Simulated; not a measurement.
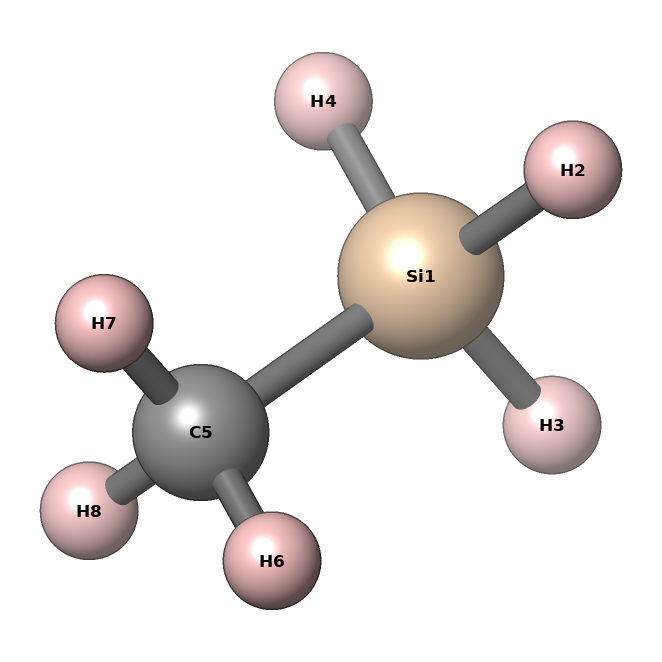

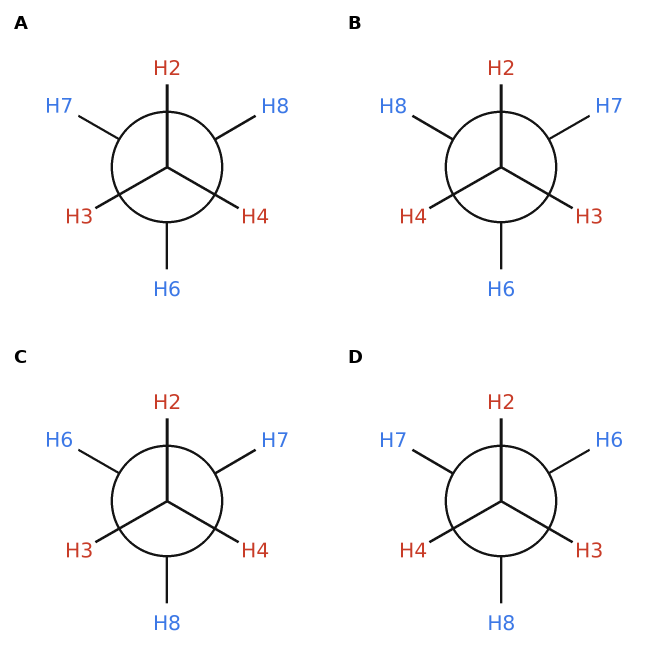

Depth is shown by fading: the farther an atom, the more it takes the colour of the background. Bonds that would overlap in a projection are set slightly apart. The geometry was computed by an optimisation with PBE0-D4/def2-TZVP.

Q: Which Newman projection shows the view along Si1–C5, with Si1 in front?

A: C. The torsion angle H2–Si1–C5–H6 is −60°, synclinal (gauche).

Cost: the PBE0-D4/def2-TZVP relaxation behind this (8 atoms in its input) needed 1.1 s on 8 threads of AMD EPYC 9R45. The host was shared, and the program was a development build.
